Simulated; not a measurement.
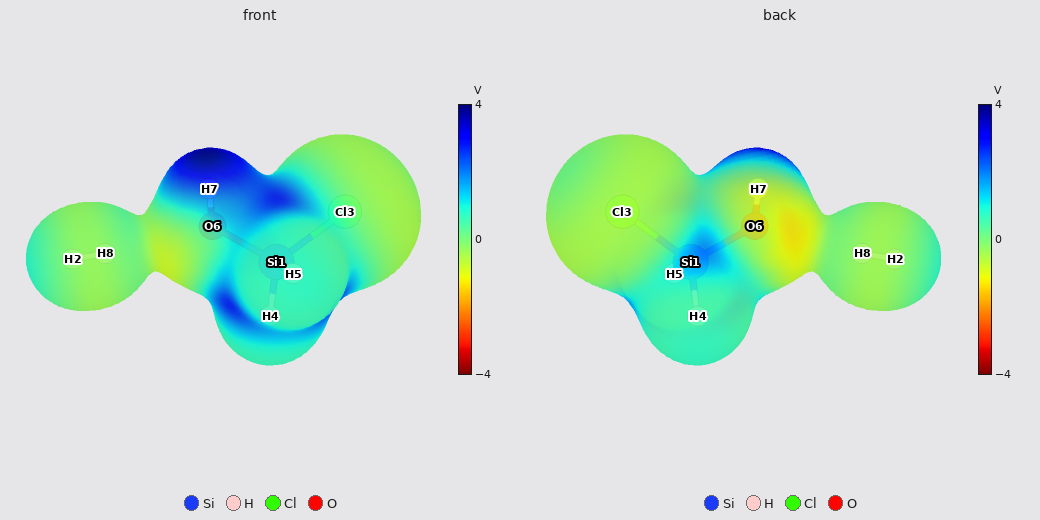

ClH$_{3}$OSi···H$_{2}$. The molecular electrostatic potential painted on the density surface at 0.004 e/bohr³, seen from the front and from behind; the colour scale runs from red (negative) to blue (positive).

Theory: RKS BHLYP/cc-pVDZ.

```xyz
8

Si    0.4555    0.2699   -0.7734
H    -0.4137    0.9265    3.7150
Cl    1.8829    0.9391   -2.1351
H    -0.7714    1.0601   -0.9583
H     0.2746   -1.1718   -1.0438
O     0.9572    0.5565    0.7847
H     1.7726    0.1499    1.0751
H    -0.1399    0.8886    3.0117
```

Which sites attract a positive test charge, and which a negative one?

A positive charge is drawn to the negative regions and a negative charge to the positive ones. The most negative region (about −1.3 V) lies over O6, the most positive (about +3.8 V) over H7. Cl3 shows a σ-hole: about +0.1 V at the tip opposite its bond, against about −0.4 V on its flanks. O6 is a likely acceptor of a hydrogen bond.

The BHLYP/cc-pVDZ relaxation behind this (8 atoms in its input) took 44 s of wall time on one thread of Intel Xeon 6975P-C (Granite Rapids), with a peak memory of 0.19 GiB. The host was shared with other jobs. The program was a development build.
